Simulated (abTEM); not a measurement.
# NaF seen along [001] in a scanning transmission electron microscope

NaF, cubic, space group Fm3̄m (No. 225), with a = 4.663 Å. Multislice simulation (abTEM) with 200 keV electrons focused to a probe of 25 mrad half-angle, through 19 Å of crystal along [001], averaged over 2 snapshots of vibrating atoms. The potential is that of free atoms plus the change by bonding from a PBE density from GPAW (a 550 eV cutoff and 7 × 7 × 7 k-points). The annular bright-field detector collects from 12 to 25 mrad. Columns that are equal by symmetry are averaged. Symbols in the lower left quarter mark the atom columns.

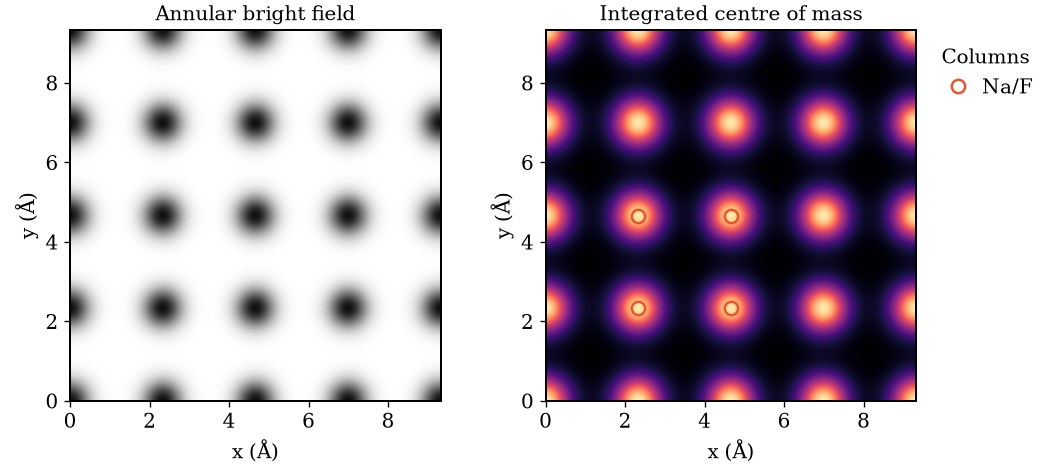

In the annular bright field atoms are dark: the Na/F column lies about 11 % under the open gap. The integrated centre-of-mass signal is built from the deflection of the beam and is bright on the atoms.

Cost of the run (abTEM, STEM image, NaF): 50 s of wall time on 1 thread of Arm Neoverse V1, shared host.
